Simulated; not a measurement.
**Run report: C$_{2}$H$_{6}$NSi (charge +1), molecular dynamics (part 1 of 3)**

C$_{2}$H$_{6}$NSi, charge +1, computed with UKS PBE-D4/def2-SVP.

It belongs to a series of runs on one base structure; here: dynamics from the highest image of the converged band. Figures and captions count atoms from 1; the log counts them from 0 in places.

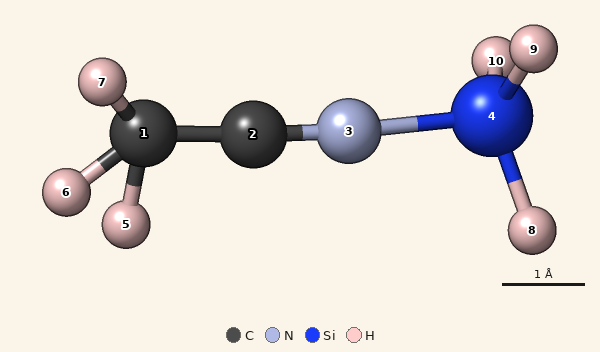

Figure 1. The structure as given in the input (ball-and-stick view, seen at a tilt; atoms are numbered from 1 in the order of the input). Bond lengths as drawn: C–C 1.36 Å, C–H 1.11 to 1.21 Å, C–N 1.18 Å, H–Si 1.49 Å and N–Si 1.81 Å.

### Input file
```yaml
crystal:
  periodic: [false, false, false]
  atoms:
    - { symbol: C, position_ang: [-0.346771, 1.784679, -0.976851] }
    - { symbol: C, position_ang: [-0.125111, 0.630862, -0.291837] }
    - { symbol: "N", position_ang: [0.125122, -0.372693, 0.286315] }
    - { symbol: Si, position_ang: [0.649309, -1.92733, 1.056003] }
    - { symbol: H, position_ang: [-1.37274, 1.44159, -1.518621] }
    - { symbol: H, position_ang: [-1.194249, 2.369644, -1.577618] }
    - { symbol: H, position_ang: [0.02947, 2.772389, -0.637688] }
    - { symbol: H, position_ang: [-0.636313, -2.662649, 1.239154] }
    - { symbol: H, position_ang: [1.279808, -1.468425, 2.328049] }
    - { symbol: H, position_ang: [1.591485, -2.568058, 0.093084] }
total_charge: 1
magnetization:
  spin_polarized: true
basis:
  gaussian: { orbitals: def2-SVP }
hamiltonian:
  xc: pbe
  dispersion: d4
md:
  timestep: 0.5
  n_steps: 116
  ensemble: nve
  temperature: 100.0
  initial_velocities: maxwell_boltzmann
  seed: 6876
```

Machine: 2 threads of Intel Xeon @ 2.50GHz (Skylake/Cascade Lake), 16 GiB of memory available, shared host.

Launch command:
```bash
dft run input.yaml --threads 2 --pin off --max-ram 3072MiB --backend cpu --events-out ev --progress --plain --runs-dir out
```

### Log
```
Engine: dft, x86_64-unknown-linux-gnu
Functional definition: PBE
  parameter kappa = 0.804
  parameter beta = 0.06672455060314922
  exchange = pbe_x(kappa = kappa, mu = beta*pi^2/3)
  correlation = pbe_c(beta = beta)
1032 factors; their error is unknown
mean field evaluation 1: about -11501.2438 eV, gradient 5.1e1 eV
mean field evaluation 2: about -11440.0206 eV, gradient 9.7e1 eV
mean field evaluation 4: about -11513.5336 eV, gradient 1.0e1 eV
mean field evaluation 8: about -11514.0805 eV, gradient 7.4e-2 eV
mean field evaluation 16: about -11514.0197 eV, gradient 1.8e-5 eV
mean field -11514.01974556 eV, -423.1324211665 hartree, gradient 1.8e-5 eV, S^2 0.000000; 0 other end points of the search recorded, 0 dependent functions left out
the calculation of the forces begins
reference -11514.01977970 eV, -423.1324224212 hartree; 19, 19 occupied and 71, 71 virtual orbitals, 1032 factors
md step     0: t =     0.00 fs  T =   100.0 K  F+E_penalty+E_count = -11514.15569216 eV  E_kin = 0.103408 eV  conserved = -11514.05228417 eV  (30 SCF iters)
these checks for a lower state are left out or cut short: starts, cluster_reference, orbital_swaps, neighbouring_geometries, increment
1032 factors; their error is unknown
mean field -11514.01874585 eV, -423.1323844278 hartree, gradient 1.6e-5 eV, S^2 0.000000; 0 other end points of the search recorded, 0 dependent functions left out
the calculation of the forces begins
reference -11514.01877995 eV, -423.1323856810 hartree; 19, 19 occupied and 71, 71 virtual orbitals, 1032 factors
md step     1: t =     0.50 fs  T =    99.1 K  F+E_penalty+E_count = -11514.15472968 eV  E_kin = 0.102466 eV  conserved = -11514.05226410 eV  (33 SCF iters)
[... from here on the SCF iterations and repeated set-up lines of each step are left out, up to the last step ...]
md step     2: t =     1.00 fs  T =    96.6 K  F+E_penalty+E_count = -11514.15213997 eV  E_kin = 0.099928 eV  conserved = -11514.05221240 eV  (33 SCF iters)
md step     3: t =     1.50 fs  T =    93.4 K  F+E_penalty+E_count = -11514.14873250 eV  E_kin = 0.096595 eV  conserved = -11514.05213775 eV  (33 SCF iters)
md step     4: t =     2.00 fs  T =    90.5 K  F+E_penalty+E_count = -11514.14568293 eV  E_kin = 0.093631 eV  conserved = -11514.05205211 eV  (33 SCF iters)
md step     5: t =     2.50 fs  T =    89.3 K  F+E_penalty+E_count = -11514.14435227 eV  E_kin = 0.092387 eV  conserved = -11514.05196547 eV  (32 SCF iters)
md step     6: t =     3.00 fs  T =    91.1 K  F+E_penalty+E_count = -11514.14612149 eV  E_kin = 0.094237 eV  conserved = -11514.05188492 eV  (32 SCF iters)
md step     7: t =     3.50 fs  T =    97.2 K  F+E_penalty+E_count = -11514.15228882 eV  E_kin = 0.100479 eV  conserved = -11514.05181031 eV  (32 SCF iters)
md step     8: t =     4.00 fs  T =   108.6 K  F+E_penalty+E_count = -11514.16407561 eV  E_kin = 0.112341 eV  conserved = -11514.05173420 eV  (32 SCF iters)
md step     9: t =     4.50 fs  T =   126.8 K  F+E_penalty+E_count = -11514.18274749 eV  E_kin = 0.131104 eV  conserved = -11514.05164340 eV  (32 SCF iters)
md step    10: t =     5.00 fs  T =   153.1 K  F+E_penalty+E_count = -11514.20982952 eV  E_kin = 0.158307 eV  conserved = -11514.05152206 eV  (32 SCF iters)
md step    11: t =     5.50 fs  T =   189.6 K  F+E_penalty+E_count = -11514.24736849 eV  E_kin = 0.196012 eV  conserved = -11514.05135610 eV  (32 SCF iters)
md step    12: t =     6.00 fs  T =   238.9 K  F+E_penalty+E_count = -11514.29817612 eV  E_kin = 0.247038 eV  conserved = -11514.05113774 eV  (32 SCF iters)
md step    13: t =     6.50 fs  T =   304.7 K  F+E_penalty+E_count = -11514.36597986 eV  E_kin = 0.315106 eV  conserved = -11514.05087350 eV  (30 SCF iters)
md step    14: t =     7.00 fs  T =   391.5 K  F+E_penalty+E_count = -11514.45538794 eV  E_kin = 0.404802 eV  conserved = -11514.05058625 eV  (31 SCF iters)
md step    15: t =     7.50 fs  T =   504.1 K  F+E_penalty+E_count = -11514.57160065 eV  E_kin = 0.521280 eV  conserved = -11514.05032028 eV  (32 SCF iters)
md step    16: t =     8.00 fs  T =   647.6 K  F+E_penalty+E_count = -11514.71981152 eV  E_kin = 0.669673 eV  conserved = -11514.05013885 eV  (31 SCF iters, 3 dispersion substeps)
md step    17: t =     8.50 fs  T =   826.0 K  F+E_penalty+E_count = -11514.90431803 eV  E_kin = 0.854200 eV  conserved = -11514.05011757 eV  (31 SCF iters, 3 dispersion substeps)
md step    18: t =     9.00 fs  T =  1041.6 K  F+E_penalty+E_count = -11515.12744160 eV  E_kin = 1.077113 eV  conserved = -11514.05032860 eV  (32 SCF iters, 3 dispersion substeps)
md step    19: t =     9.50 fs  T =  1293.5 K  F+E_penalty+E_count = -11515.38843655 eV  E_kin = 1.337604 eV  conserved = -11514.05083222 eV  (31 SCF iters, 3 dispersion substeps)
md step    20: t =    10.00 fs  T =  1577.1 K  F+E_penalty+E_count = -11515.68255537 eV  E_kin = 1.630891 eV  conserved = -11514.05166420 eV  (30 SCF iters, 3 dispersion substeps)
md step    21: t =    10.50 fs  T =  1883.5 K  F+E_penalty+E_count = -11516.00046508 eV  E_kin = 1.947646 eV  conserved = -11514.05281950 eV  (30 SCF iters, 3 dispersion substeps)
md step    22: t =    11.00 fs  T =  2199.1 K  F+E_penalty+E_count = -11516.32825807 eV  E_kin = 2.274025 eV  conserved = -11514.05423288 eV  (30 SCF iters, 3 dispersion substeps)
md step    23: t =    11.50 fs  T =  2507.1 K  F+E_penalty+E_count = -11516.64831384 eV  E_kin = 2.592540 eV  conserved = -11514.05577338 eV  (31 SCF iters, 3 dispersion substeps)
md step    24: t =    12.00 fs  T =  2788.8 K  F+E_penalty+E_count = -11516.94108981 eV  E_kin = 2.883826 eV  conserved = -11514.05726368 eV  (31 SCF iters, 3 dispersion substeps)
md step    25: t =    12.50 fs  T =  3025.9 K  F+E_penalty+E_count = -11517.18755193 eV  E_kin = 3.129017 eV  conserved = -11514.05853524 eV  (28 SCF iters, 3 dispersion substeps)
md step    26: t =    13.00 fs  T =  3202.9 K  F+E_penalty+E_count = -11517.37155382 eV  E_kin = 3.312081 eV  conserved = -11514.05947296 eV  (29 SCF iters, 3 dispersion substeps)
md step    27: t =    13.50 fs  T =  3308.8 K  F+E_penalty+E_count = -11517.48156744 eV  E_kin = 3.421554 eV  conserved = -11514.06001363 eV  (31 SCF iters, 3 dispersion substeps)
md step    28: t =    14.00 fs  T =  3337.8 K  F+E_penalty+E_count = -11517.51169872 eV  E_kin = 3.451571 eV  conserved = -11514.06012727 eV  (30 SCF iters, 3 dispersion substeps)
md step    29: t =    14.50 fs  T =  3290.2 K  F+E_penalty+E_count = -11517.46216818 eV  E_kin = 3.402357 eV  conserved = -11514.05981147 eV  (30 SCF iters, 3 dispersion substeps)
md step    30: t =    15.00 fs  T =  3172.1 K  F+E_penalty+E_count = -11517.33930683 eV  E_kin = 3.280205 eV  conserved = -11514.05910165 eV  (30 SCF iters, 3 dispersion substeps)
md step    31: t =    15.50 fs  T =  2994.8 K  F+E_penalty+E_count = -11517.15497487 eV  E_kin = 3.096899 eV  conserved = -11514.05807621 eV  (31 SCF iters, 3 dispersion substeps)
md step    32: t =    16.00 fs  T =  2774.0 K  F+E_penalty+E_count = -11516.92536440 eV  E_kin = 2.868514 eV  conserved = -11514.05685076 eV  (31 SCF iters, 3 dispersion substeps)
md step    33: t =    16.50 fs  T =  2527.6 K  F+E_penalty+E_count = -11516.66929536 eV  E_kin = 2.613736 eV  conserved = -11514.05555932 eV  (32 SCF iters, 3 dispersion substeps)
md step    34: t =    17.00 fs  T =  2274.4 K  F+E_penalty+E_count = -11516.40626747 eV  E_kin = 2.351934 eV  conserved = -11514.05433348 eV  (32 SCF iters, 3 dispersion substeps)
md step    35: t =    17.50 fs  T =  2032.0 K  F+E_penalty+E_count = -11516.15456928 eV  E_kin = 2.101285 eV  conserved = -11514.05328379 eV  (31 SCF iters, 3 dispersion substeps)
md step    36: t =    18.00 fs  T =  1815.3 K  F+E_penalty+E_count = -11515.92969009 eV  E_kin = 1.877200 eV  conserved = -11514.05249034 eV  (32 SCF iters, 3 dispersion substeps)
md step    37: t =    18.50 fs  T =  1635.5 K  F+E_penalty+E_count = -11515.74318667 eV  E_kin = 1.691188 eV  conserved = -11514.05199871 eV  (32 SCF iters, 3 dispersion substeps)
md step    38: t =    19.00 fs  T =  1499.1 K  F+E_penalty+E_count = -11515.60205818 eV  E_kin = 1.550238 eV  conserved = -11514.05181989 eV  (30 SCF iters, 3 dispersion substeps)
md step    39: t =    19.50 fs  T =  1408.7 K  F+E_penalty+E_count = -11515.50862671 eV  E_kin = 1.456694 eV  conserved = -11514.05193312 eV  (31 SCF iters, 3 dispersion substeps)
md step    40: t =    20.00 fs  T =  1362.2 K  F+E_penalty+E_count = -11515.46087598 eV  E_kin = 1.408584 eV  conserved = -11514.05229160 eV  (31 SCF iters, 3 dispersion substeps)
md step    41: t =    20.50 fs  T =  1354.2 K  F+E_penalty+E_count = -11515.45315101 eV  E_kin = 1.400316 eV  conserved = -11514.05283549 eV  (33 SCF iters, 3 dispersion substeps)
md step    42: t =    21.00 fs  T =  1376.6 K  F+E_penalty+E_count = -11515.47704740 eV  E_kin = 1.423537 eV  conserved = -11514.05351076 eV  (33 SCF iters, 3 dispersion substeps)
md step    43: t =    21.50 fs  T =  1419.6 K  F+E_penalty+E_count = -11515.52225489 eV  E_kin = 1.467972 eV  conserved = -11514.05428245 eV  (33 SCF iters, 3 dispersion substeps)
md step    44: t =    22.00 fs  T =  1471.9 K  F+E_penalty+E_count = -11515.57720616 eV  E_kin = 1.522084 eV  conserved = -11514.05512233 eV  (32 SCF iters, 3 dispersion substeps)
md step    45: t =    22.50 fs  T =  1522.0 K  F+E_penalty+E_count = -11515.62982050 eV  E_kin = 1.573887 eV  conserved = -11514.05593331 eV  (33 SCF iters, 3 dispersion substeps)
md step    46: t =    23.00 fs  T =  1559.8 K  F+E_penalty+E_count = -11515.66942910 eV  E_kin = 1.612984 eV  conserved = -11514.05644524 eV  (33 SCF iters, 3 dispersion substeps)
md step    47: t =    23.50 fs  T =  1581.3 K  F+E_penalty+E_count = -11515.69131174 eV  E_kin = 1.635141 eV  conserved = -11514.05617115 eV  (33 SCF iters, 3 dispersion substeps)
md step    48: t =    24.00 fs  T =  1594.8 K  F+E_penalty+E_count = -11515.70388426 eV  E_kin = 1.649194 eV  conserved = -11514.05468999 eV  (33 SCF iters, 3 dispersion substeps)
md step    49: t =    24.50 fs  T =  1626.0 K  F+E_penalty+E_count = -11515.73373481 eV  E_kin = 1.681368 eV  conserved = -11514.05236705 eV  (33 SCF iters, 3 dispersion substeps)
md step    50: t =    25.00 fs  T =  1709.2 K  F+E_penalty+E_count = -11515.81832234 eV  E_kin = 1.767481 eV  conserved = -11514.05084155 eV  (32 SCF iters, 3 dispersion substeps)
md step    51: t =    25.50 fs  T =  1865.6 K  F+E_penalty+E_count = -11515.98121179 eV  E_kin = 1.929224 eV  conserved = -11514.05198739 eV  (32 SCF iters, 3 dispersion substeps)
md step    52: t =    26.00 fs  T =  2079.5 K  F+E_penalty+E_count = -11516.20609625 eV  E_kin = 2.150343 eV  conserved = -11514.05575371 eV  (29 SCF iters, 3 dispersion substeps)
md step    53: t =    26.50 fs  T =  2300.1 K  F+E_penalty+E_count = -11516.43837684 eV  E_kin = 2.378499 eV  conserved = -11514.05987740 eV  (30 SCF iters, 3 dispersion substeps)
md step    54: t =    27.00 fs  T =  2470.5 K  F+E_penalty+E_count = -11516.61688884 eV  E_kin = 2.554722 eV  conserved = -11514.06216694 eV  (30 SCF iters, 3 dispersion substeps)
md step    55: t =    27.50 fs  T =  2556.0 K  F+E_penalty+E_count = -11516.70528218 eV  E_kin = 2.643150 eV  conserved = -11514.06213256 eV  (30 SCF iters, 3 dispersion substeps)
md step    56: t =    28.00 fs  T =  2552.7 K  F+E_penalty+E_count = -11516.70025795 eV  E_kin = 2.639680 eV  conserved = -11514.06057747 eV  (30 SCF iters, 3 dispersion substeps)
md step    57: t =    28.50 fs  T =  2478.3 K  F+E_penalty+E_count = -11516.62121653 eV  E_kin = 2.562713 eV  conserved = -11514.05850305 eV  (30 SCF iters, 3 dispersion substeps)
md step    58: t =    29.00 fs  T =  2359.2 K  F+E_penalty+E_count = -11516.49611482 eV  E_kin = 2.439550 eV  conserved = -11514.05656500 eV  (30 SCF iters, 3 dispersion substeps)
md step    59: t =    29.50 fs  T =  2221.0 K  F+E_penalty+E_count = -11516.35177608 eV  E_kin = 2.296740 eV  conserved = -11514.05503587 eV  (31 SCF iters, 3 dispersion substeps)
md step    60: t =    30.00 fs  T =  2084.2 K  F+E_penalty+E_count = -11516.20922574 eV  E_kin = 2.155273 eV  conserved = -11514.05395261 eV  (32 SCF iters, 3 dispersion substeps)
md step    61: t =    30.50 fs  T =  1962.4 K  F+E_penalty+E_count = -11516.08259488 eV  E_kin = 2.029322 eV  conserved = -11514.05327265 eV  (32 SCF iters, 3 dispersion substeps)
md step    62: t =    31.00 fs  T =  1863.5 K  F+E_penalty+E_count = -11515.97998397 eV  E_kin = 1.927021 eV  conserved = -11514.05296248 eV  (32 SCF iters, 3 dispersion substeps)
md step    63: t =    31.50 fs  T =  1790.1 K  F+E_penalty+E_count = -11515.90417085 eV  E_kin = 1.851158 eV  conserved = -11514.05301300 eV  (32 SCF iters, 3 dispersion substeps)
md step    64: t =    32.00 fs  T =  1740.2 K  F+E_penalty+E_count = -11515.85290826 eV  E_kin = 1.799473 eV  conserved = -11514.05343542 eV  (33 SCF iters, 3 dispersion substeps)
md step    65: t =    32.50 fs  T =  1706.3 K  F+E_penalty+E_count = -11515.81859082 eV  E_kin = 1.764434 eV  conserved = -11514.05415669 eV  (33 SCF iters, 3 dispersion substeps)
md step    66: t =    33.00 fs  T =  1677.3 K  F+E_penalty+E_count = -11515.78940131 eV  E_kin = 1.734448 eV  conserved = -11514.05495373 eV  (32 SCF iters, 3 dispersion substeps)
md step    67: t =    33.50 fs  T =  1641.5 K  F+E_penalty+E_count = -11515.75292771 eV  E_kin = 1.697473 eV  conserved = -11514.05545484 eV  (33 SCF iters, 3 dispersion substeps)
md step    68: t =    34.00 fs  T =  1592.4 K  F+E_penalty+E_count = -11515.70192923 eV  E_kin = 1.646672 eV  conserved = -11514.05525712 eV  (33 SCF iters, 3 dispersion substeps)
md step    69: t =    34.50 fs  T =  1533.8 K  F+E_penalty+E_count = -11515.64024348 eV  E_kin = 1.586040 eV  conserved = -11514.05420306 eV  (33 SCF iters, 3 dispersion substeps)
md step    70: t =    35.00 fs  T =  1481.6 K  F+E_penalty+E_count = -11515.58476617 eV  E_kin = 1.532114 eV  conserved = -11514.05265173 eV  (33 SCF iters, 3 dispersion substeps)
md step    71: t =    35.50 fs  T =  1458.8 K  F+E_penalty+E_count = -11515.55995962 eV  E_kin = 1.508554 eV  conserved = -11514.05140609 eV  (31 SCF iters, 3 dispersion substeps)
md step    72: t =    36.00 fs  T =  1484.5 K  F+E_penalty+E_count = -11515.58625720 eV  E_kin = 1.535095 eV  conserved = -11514.05116218 eV  (31 SCF iters, 3 dispersion substeps)
md step    73: t =    36.50 fs  T =  1564.2 K  F+E_penalty+E_count = -11515.66949900 eV  E_kin = 1.617539 eV  conserved = -11514.05196025 eV  (31 SCF iters, 3 dispersion substeps)
md step    74: t =    37.00 fs  T =  1688.4 K  F+E_penalty+E_count = -11515.79926948 eV  E_kin = 1.745976 eV  conserved = -11514.05329333 eV  (31 SCF iters, 3 dispersion substeps)
md step    75: t =    37.50 fs  T =  1838.7 K  F+E_penalty+E_count = -11515.95605820 eV  E_kin = 1.901361 eV  conserved = -11514.05469768 eV  (30 SCF iters, 3 dispersion substeps)
md step    76: t =    38.00 fs  T =  1994.8 K  F+E_penalty+E_count = -11516.11883033 eV  E_kin = 2.062776 eV  conserved = -11514.05605402 eV  (31 SCF iters, 3 dispersion substeps)
md step    77: t =    38.50 fs  T =  2137.4 K  F+E_penalty+E_count = -11516.26762773 eV  E_kin = 2.210205 eV  conserved = -11514.05742275 eV  (31 SCF iters, 3 dispersion substeps)
md step    78: t =    39.00 fs  T =  2248.4 K  F+E_penalty+E_count = -11516.38361125 eV  E_kin = 2.325002 eV  conserved = -11514.05860906 eV  (30 SCF iters, 3 dispersion substeps)
md step    79: t =    39.50 fs  T =  2314.2 K  F+E_penalty+E_count = -11516.45212185 eV  E_kin = 2.393098 eV  conserved = -11514.05902373 eV  (31 SCF iters, 3 dispersion substeps)
md step    80: t =    40.00 fs  T =  2333.7 K  F+E_penalty+E_count = -11516.47114240 eV  E_kin = 2.413264 eV  conserved = -11514.05787853 eV  (31 SCF iters, 3 dispersion substeps)
md step    81: t =    40.50 fs  T =  2326.6 K  F+E_penalty+E_count = -11516.46108346 eV  E_kin = 2.405852 eV  conserved = -11514.05523161 eV  (31 SCF iters, 3 dispersion substeps)
md step    82: t =    41.00 fs  T =  2329.3 K  F+E_penalty+E_count = -11516.46158775 eV  E_kin = 2.408657 eV  conserved = -11514.05293057 eV  (31 SCF iters, 3 dispersion substeps)
md step    83: t =    41.50 fs  T =  2370.4 K  F+E_penalty+E_count = -11516.50455511 eV  E_kin = 2.451232 eV  conserved = -11514.05332309 eV  (31 SCF iters, 3 dispersion substeps)
md step    84: t =    42.00 fs  T =  2443.2 K  F+E_penalty+E_count = -11516.58277772 eV  E_kin = 2.526464 eV  conserved = -11514.05631363 eV  (32 SCF iters, 3 dispersion substeps)
md step    85: t =    42.50 fs  T =  2507.2 K  F+E_penalty+E_count = -11516.65201872 eV  E_kin = 2.592670 eV  conserved = -11514.05934868 eV  (32 SCF iters, 3 dispersion substeps)
md step    86: t =    43.00 fs  T =  2519.8 K  F+E_penalty+E_count = -11516.66610385 eV  E_kin = 2.605645 eV  conserved = -11514.06045842 eV  (33 SCF iters, 3 dispersion substeps)
md step    87: t =    43.50 fs  T =  2461.9 K  F+E_penalty+E_count = -11516.60549895 eV  E_kin = 2.545835 eV  conserved = -11514.05966440 eV  (33 SCF iters, 3 dispersion substeps)
md step    88: t =    44.00 fs  T =  2341.1 K  F+E_penalty+E_count = -11516.47886035 eV  E_kin = 2.420884 eV  conserved = -11514.05797625 eV  (33 SCF iters, 3 dispersion substeps)
md step    89: t =    44.50 fs  T =  2179.0 K  F+E_penalty+E_count = -11516.30946533 eV  E_kin = 2.253209 eV  conserved = -11514.05625604 eV  (33 SCF iters, 3 dispersion substeps)
md step    90: t =    45.00 fs  T =  1999.4 K  F+E_penalty+E_count = -11516.12247592 eV  E_kin = 2.067562 eV  conserved = -11514.05491377 eV  (32 SCF iters, 3 dispersion substeps)
md step    91: t =    45.50 fs  T =  1822.2 K  F+E_penalty+E_count = -11515.93835300 eV  E_kin = 1.884314 eV  conserved = -11514.05403874 eV  (32 SCF iters, 3 dispersion substeps)
md step    92: t =    46.00 fs  T =  1660.8 K  F+E_penalty+E_count = -11515.77095357 eV  E_kin = 1.717379 eV  conserved = -11514.05357432 eV  (31 SCF iters, 3 dispersion substeps)
md step    93: t =    46.50 fs  T =  1522.7 K  F+E_penalty+E_count = -11515.62798545 eV  E_kin = 1.574567 eV  conserved = -11514.05341806 eV  (32 SCF iters, 3 dispersion substeps)
md step    94: t =    47.00 fs  T =  1410.9 K  F+E_penalty+E_count = -11515.51248118 eV  E_kin = 1.459012 eV  conserved = -11514.05346957 eV  (33 SCF iters, 3 dispersion substeps)
md step    95: t =    47.50 fs  T =  1325.6 K  F+E_penalty+E_count = -11515.42442458 eV  E_kin = 1.370772 eV  conserved = -11514.05365290 eV  (31 SCF iters, 3 dispersion substeps)
md step    96: t =    48.00 fs  T =  1265.0 K  F+E_penalty+E_count = -11515.36204546 eV  E_kin = 1.308147 eV  conserved = -11514.05389856 eV  (32 SCF iters, 3 dispersion substeps)
md step    97: t =    48.50 fs  T =  1227.1 K  F+E_penalty+E_count = -11515.32297938 eV  E_kin = 1.268872 eV  conserved = -11514.05410739 eV  (33 SCF iters, 3 dispersion substeps)
md step    98: t =    49.00 fs  T =  1210.5 K  F+E_penalty+E_count = -11515.30590446 eV  E_kin = 1.251772 eV  conserved = -11514.05413234 eV  (33 SCF iters, 3 dispersion substeps)
md step    99: t =    49.50 fs  T =  1217.5 K  F+E_penalty+E_count = -11515.31284769 eV  E_kin = 1.259002 eV  conserved = -11514.05384554 eV  (31 SCF iters, 3 dispersion substeps)
md step   100: t =    50.00 fs  T =  1254.8 K  F+E_penalty+E_count = -11515.35092100 eV  E_kin = 1.297570 eV  conserved = -11514.05335052 eV  (33 SCF iters, 3 dispersion substeps)
md step   101: t =    50.50 fs  T =  1331.7 K  F+E_penalty+E_count = -11515.43029336 eV  E_kin = 1.377102 eV  conserved = -11514.05319144 eV  (33 SCF iters, 3 dispersion substeps)
md step   102: t =    51.00 fs  T =  1452.2 K  F+E_penalty+E_count = -11515.55582453 eV  E_kin = 1.501737 eV  conserved = -11514.05408725 eV  (33 SCF iters, 3 dispersion substeps)
md step   103: t =    51.50 fs  T =  1606.4 K  F+E_penalty+E_count = -11515.71702752 eV  E_kin = 1.661098 eV  conserved = -11514.05593002 eV  (32 SCF iters, 3 dispersion substeps)
md step   104: t =    52.00 fs  T =  1773.1 K  F+E_penalty+E_count = -11515.89058314 eV  E_kin = 1.833498 eV  conserved = -11514.05708510 eV  (33 SCF iters, 3 dispersion substeps)
md step   105: t =    52.50 fs  T =  1941.4 K  F+E_penalty+E_count = -11516.06340020 eV  E_kin = 2.007520 eV  conserved = -11514.05588066 eV  (32 SCF iters, 3 dispersion substeps)
```

Cost: the PBE-D4/def2-SVP dynamics run behind this (10 atoms in its input) took 6.8 min of wall time on 2 threads of Intel Xeon Platinum 8259CL (Skylake/Cascade Lake). The machine was shared, so the time is rough. The program was a development build.
